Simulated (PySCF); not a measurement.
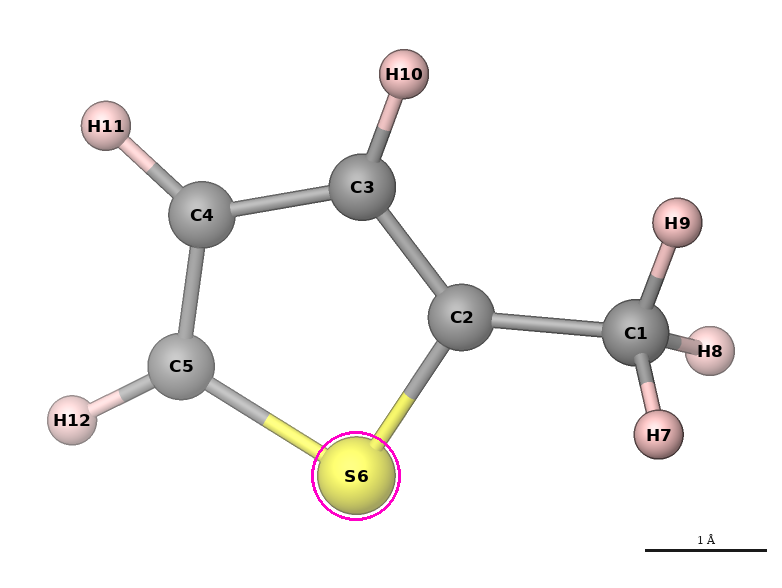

Orthographic view. Atoms fade into the background with distance from the viewer. The computed structure is the end point of a PBE0-D3(BJ)/def2-SVP optimisation. No frequency run is at hand to confirm it as a minimum.

Q: Which atoms are bonded to the circled atom?

A: The circled atom is S6; it is bonded to C2, C5.

Q: What is the shortest path along bonds from the circled atom to H8?

A: S6–C2–C1–H8, 3 bonds; through space the two are 3.12 Å apart.

Q: Of C1 and H8, which is nearer the viewer?

A: C1; the bond to H8 points away from the viewer, so it looks shorter than its 1.10 Å.

Q: Which two atoms are farthest apart in space?

A: H9 and H12, 5.67 Å.

Time and hardware: the PBE0-D3(BJ)/def2-SVP geometry optimisation behind this took 60 s on one thread of Intel Xeon Platinum 8259CL. Shared host.
